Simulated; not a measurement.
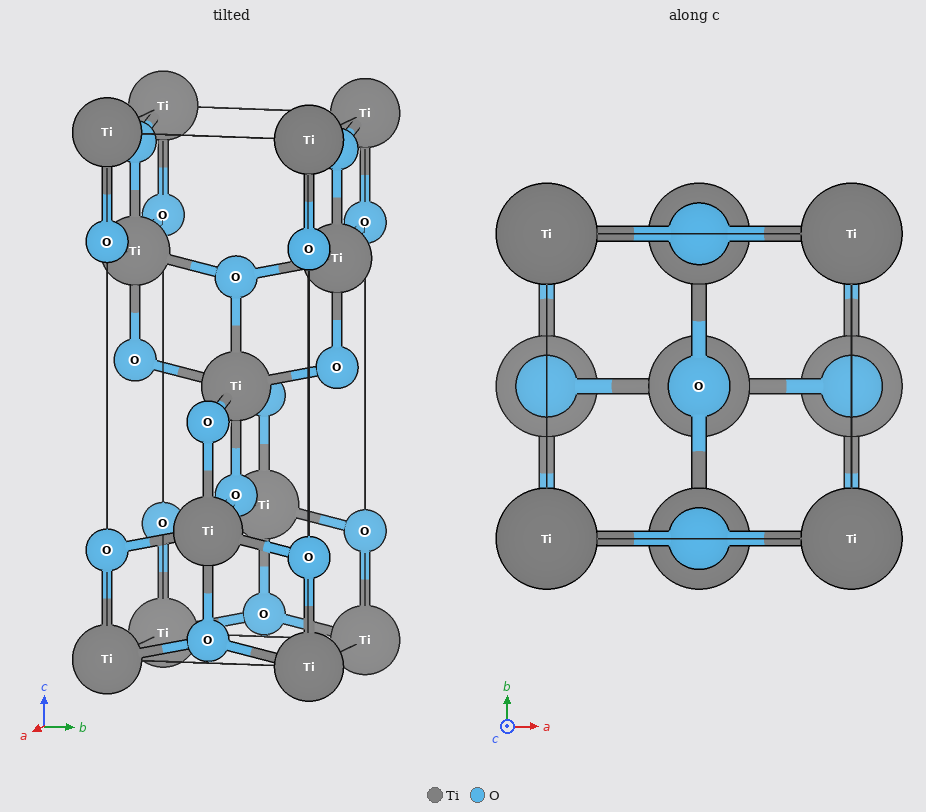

The figure gives a ball-and-stick picture of the atoms, viewed slightly off an axis and along the c axis. The wireframe shows the conventional unit cell.

TiO₂, space group I4_1/amd (No. 141), a = 3.78 Å, b = 3.78 Å, c = 9.58 Å, α = 90.00°, β = 90.00°, γ = 90.00°.

Electronic-structure method: DFT, r2SCAN, plane waves, PAW. Parameters: 500 eV cutoff, k-points about 0.29 Å⁻¹ apart, no spin polarisation.

**What is the band gap, if any?**

A semiconductor at this level, with a gap of 2.57 eV, indirect; the smallest direct gap is 2.87 eV.

**What does the calculation give for ε∞?**

ε∞ averages 6.0.

The structure comes from a structure type filled with these elements by a generator (whether the compound takes this form wasn't checked). Earlier steps of the study may have refined or changed the cell and positions. It was the input of a calculation with the program.

Timing: the run behind this (6 atoms in its input) needed 60 s on one NVIDIA H100 GPU, with 2 threads of AMD EPYC 7R13 (Zen 3). The host was shared, so the time is rough. The program was a development build.
